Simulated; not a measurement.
# Calculations on SnH2OCl2

**1. Relaxation**

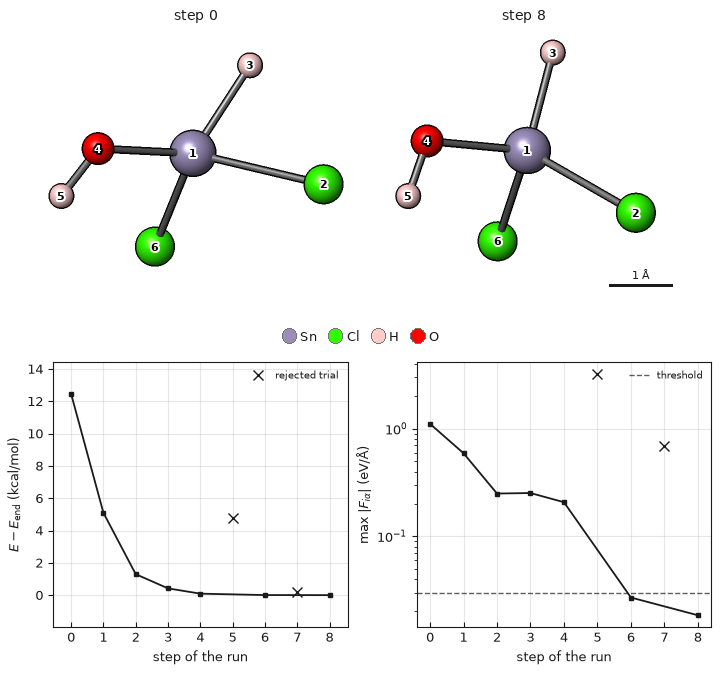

First and last geometry of a relaxation of SnH$_{2}$OCl$_{2}$, with the history of the run. Style: ball-and-stick. Shown from a free direction.

The run was meant to prepare an end point of a later path (reaction) calculation, from a guessed geometry; whether the relaxed structure still is that end point isn't judged here.

The calculation used RKS PBE/def2-SVP. Settings: no spin polarisation; force threshold 0.03 eV/Å; at most 50 steps.

Q: Did the run converge, and what did it change?

A: It converged. The largest move after the best rigid fit is that of Cl2, 0.56 Å. By element the largest moves are Cl 0.56 Å, H 0.52 Å, O 0.19 Å, Sn 0.12 Å. Near-neighbour distances that change, for instance: Sn1–Cl2 2.389 → 2.363 Å, Sn1–H3 1.719 → 1.715 Å. Bond angles that change, for instance: Cl2–Sn1–H3 77.1° → 112.1°, H3–Sn1–O4 119.6° → 107.7°, H3–Sn1–Cl6 122.2° → 112.4°. After 6 accepted moves (8 points after the start) the energy has fallen by 12.5 kcal/mol. Largest force component: 1.1 eV/Å at the start, 0.018 eV/Å at the end. The line search rejected the trial steps at points 5, 7 of the run, counted from 0. The forces were under the threshold at step 6 (counted from 0), but the run went on from there.

**2. Relaxation**

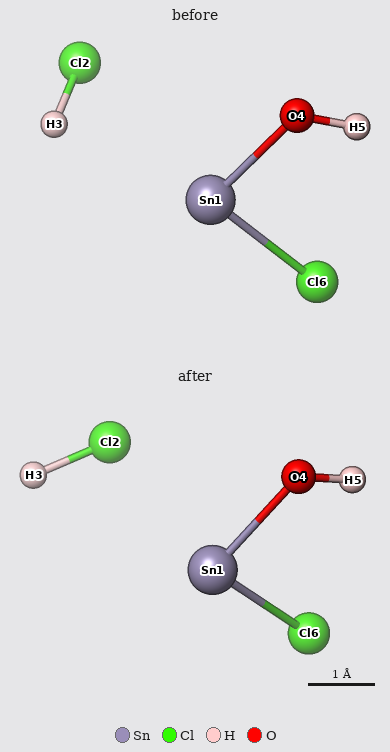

The structure of SnH2OCl2 before (top) and after (bottom) a relaxation, at one scale.

The picture is a ball-and-stick view, seen at a tilt.

The run was meant to prepare an end point of a later path (reaction) calculation, from a guessed geometry; whether the relaxed structure still is that end point isn't judged here.

Theory: RKS PBE/def2-SVP. (no spin polarisation; force threshold 0.03 eV/Å; at most 50 steps)

**What changed between the two?**

The largest move after the best rigid fit is that of Cl2, 0.61 Å. By element the largest moves are Cl 0.61 Å, H 0.45 Å, Sn 0.30 Å, O 0.04 Å. Some distances before and after: Sn1–Cl2 3.607 → 3.287 Å, Cl2–H3 1.338 → 1.299 Å, Sn1–Cl6 2.429 → 2.439 Å, Sn1–O4 2.017 → 2.023 Å. The energy falls by 10.3 kJ/mol in 10 accepted moves (13 points after the start). The largest force component goes from 1 to 0.012 eV/Å. The line search rejected the trial steps at points 1, 6, 11 of the run, counted from 0. The forces were under the threshold at step 9 (counted from 0), but the run went on from there.

Limits of the set-up: the start holds two separate molecules, 2.9 Å apart at their closest, whose relative position is a soft coordinate and is computed without a dispersion correction.

**3. Path**

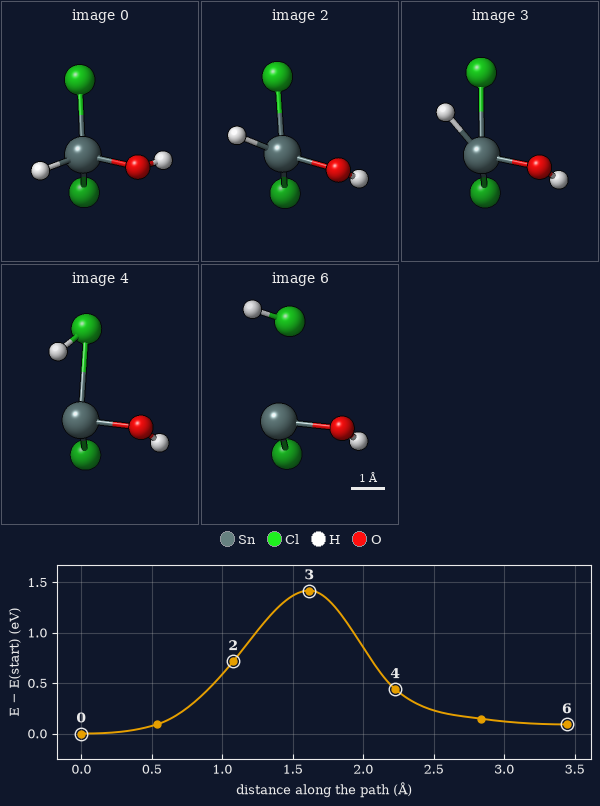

NEB run on SnH2OCl2. Images are numbered from 0 (start) to 6 (end). A ball-and-stick model, seen at a tilt.

Method: RKS PBE/def2-SVP.

Input file:
```yaml
crystal:
  periodic: [false, false, false]
  atoms:
    - { symbol: Sn, position_ang: [0.332765, -0.040538, -0.001771] }
    - { symbol: Cl, position_ang: [0.44627, 0.05808, 2.356427] }
    - { symbol: H, position_ang: [1.885296, 0.030981, -0.725713] }
    - { symbol: O, position_ang: [-0.719495, 1.511122, -0.671106] }
    - { symbol: H, position_ang: [-1.634888, 1.476563, -0.327312] }
    - { symbol: Cl, position_ang: [-0.817649, -2.034809, -0.533624] }
basis:
  gaussian: { orbitals: def2-SVP }
hamiltonian:
  xc: pbe
neb:
  order_check: false
  images: 5
  f_tol: 0.05
  max_iterations: 60
  final_atoms:
    - { symbol: Sn, position_ang: [0.01564519, 0.06766625, -1.18266208] }
    - { symbol: Cl, position_ang: [1.57601841, 0.07208033, 1.71006156] }
    - { symbol: H, position_ang: [2.73475357, -0.12611722, 1.15794646] }
    - { symbol: O, position_ang: [-1.2644722, 1.55853424, -0.7034507] }
    - { symbol: H, position_ang: [-2.08796861, 1.18138721, -0.32958866] }
    - { symbol: Cl, position_ang: [-1.48167735, -1.75215182, -0.55540557] }
  initial_path:
    images:
      - { positions_ang: [[0.332765, -0.040538, -0.001771], [0.44627, 0.05808, 2.356427], [1.885296, 0.030981, -0.725713], [-0.719495, 1.511122, -0.671106], [-1.634888, 1.476563, -0.327312], [-0.817649, -2.034809, -0.533624]] }
      - { positions_ang: [[0.22208145, -0.02687423, -0.00147913], [0.80496407, 0.03848527, 2.27748445], [1.89619861, 0.02335541, -0.38533921], [-0.79025871, 1.54010691, -0.66229203], [-1.71965534, 1.43895194, -0.50655845], [-0.92103109, -2.01262629, -0.62491463]] }
      - { positions_ang: [[0.11139791, -0.01321047, -0.00118727], [1.16365815, 0.01889053, 2.19854189], [1.90710122, 0.01572982, -0.04496541], [-0.86102242, 1.56909182, -0.65347806], [-1.80442268, 1.40134088, -0.6858049], [-1.02441317, -1.99044358, -0.71620526]] }
      - { positions_ang: [[0.00071436, 0.0004533, -0.0008954], [1.52235222, -0.0007042, 2.11959934], [1.91800383, 0.00810424, 0.29540838], [-0.93178613, 1.59807672, -0.64466408], [-1.88919002, 1.36372982, -0.86505135], [-1.12779526, -1.96826088, -0.80749589]] }
      - { positions_ang: [[0.0056913, 0.02285761, -0.39481762], [1.54024095, 0.02355731, 1.98308675], [2.19025374, -0.03663625, 0.58292107], [-1.04268149, 1.5848959, -0.66425962], [-1.95544955, 1.30294895, -0.68656379], [-1.24575596, -1.89622452, -0.72346578]] }
      - { positions_ang: [[0.01066825, 0.04526193, -0.78873985], [1.55812968, 0.04781882, 1.84657415], [2.46250366, -0.08137673, 0.87043377], [-1.15357685, 1.57171507, -0.68385516], [-2.02170908, 1.24216808, -0.50807623], [-1.36371666, -1.82418817, -0.63943568]] }
      - { positions_ang: [[0.01564519, 0.06766625, -1.18266208], [1.57601841, 0.07208033, 1.71006156], [2.73475357, -0.12611722, 1.15794646], [-1.2644722, 1.55853424, -0.7034507], [-2.08796861, 1.18138721, -0.32958866], [-1.48167735, -1.75215182, -0.55540557]] }
```

Launched with:
```bash
dft run input.yaml --threads 2 --pin off --max-ram 3072MiB --backend cpu --events-out ev --progress --plain --runs-dir out
```

Question: Describe the mechanism and the energy profile.

Answer: Breaking: Cl–Sn (2.36 → 3.29 Å), H–Sn (1.71 → 3.59 Å). Forming: Cl–H (3.40 → 1.30 Å). The highest point, image 3, lies 1.42 eV above the start and 1.33 eV above the end; the end is at +0.09 eV relative to the start. The band converged in 7 iterations. The largest component of the band force went from 3.7 to 0.041 eV/Å. The climbing image converged on the top of the path. Its vibrational analysis gives one imaginary mode (876i cm⁻¹), as a transition state must have.

Cost: 60 s on 2 threads of Arm Neoverse V1, on a shared host, peak memory 0.13 GiB.
